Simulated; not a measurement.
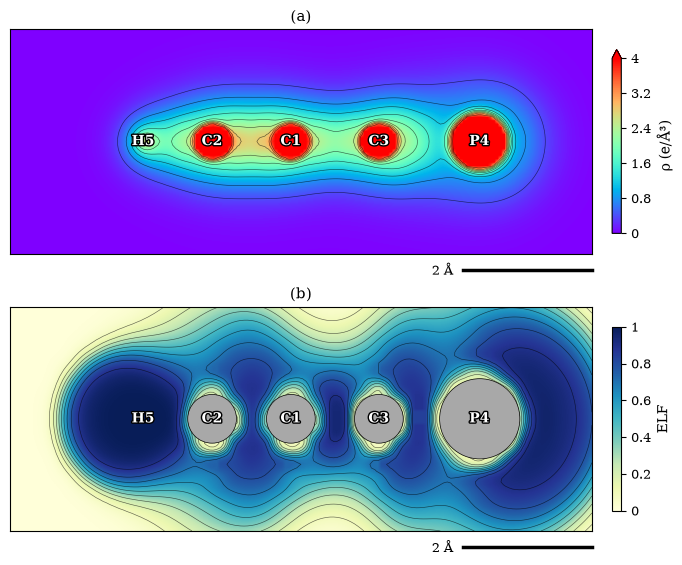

*C$_{3}$HP (SMILES C#CC#P). (a) total electron density; (b) ELF on a plane that holds the molecular axis. Grey discs cover the atomic cores in the ELF map.*

Geometry: B3LYP/6-31G*.

Computed with isolated molecule in a Gaussian basis; Kohn-Sham density functional theory, functional PBE0.

Input file:

```
crystal:
  periodic: [false, false, false]
  atoms:
    - symbol: C
      position_ang: [0.000000, 0.000000, -0.155480]
    - symbol: C
      position_ang: [0.000000, 0.000000, -1.373652]
    - symbol: C
      position_ang: [0.000000, 0.000000, 1.204980]
    - symbol: P
      position_ang: [0.000000, 0.000000, 2.764389]
    - symbol: H
      position_ang: [0.000000, 0.000000, -2.440237]
basis:
  gaussian:
    orbitals: def2-TZVPD
magnetization:
  spin_polarized: false
  initial_magnetization: 0
hamiltonian:
  xc: {name: PBE0}
output: {forces: true, orbitals: {seedname: orbitals}}
```

Run with:

```sh
dft run input.yaml --threads 1 --pin off --max-ram 2610MiB --events-out events.jsonl --progress --plain --runs-dir runs
```

What does the map show?

Answer.
- The plane passes through C, P and H nuclei.
- C–C (1.22 Å): the density is about 2.7 e/Å³ at the midpoint; the ELF peaks at about 0.85 between the atoms (a short, multiple covalent bond).
- C–P (1.56 Å): ρ at the midpoint is about 1.6 e/Å³; the ELF peaks at about 0.85 between the atoms: localised, covalent bonding.
- C–H (1.07 Å): the density is about 2.2 e/Å³ at the midpoint; the ELF climbs to about 1 towards the hydrogen, as it does in any bond to H; a covalent bond by its length.
- C–C (1.36 Å): ρ at the midpoint is about 2.2 e/Å³; the ELF peaks at about 0.95 between the atoms: localised, covalent bonding.
- The ELF also peaks beside P4, away from the bonds: lone-pair regions.

Time and hardware: the run behind this (5 atoms in its input) took 6 s (wall time) on one thread of AMD EPYC 7R43 (Zen 3). The host was shared, so the time is rough. The program was a development build.
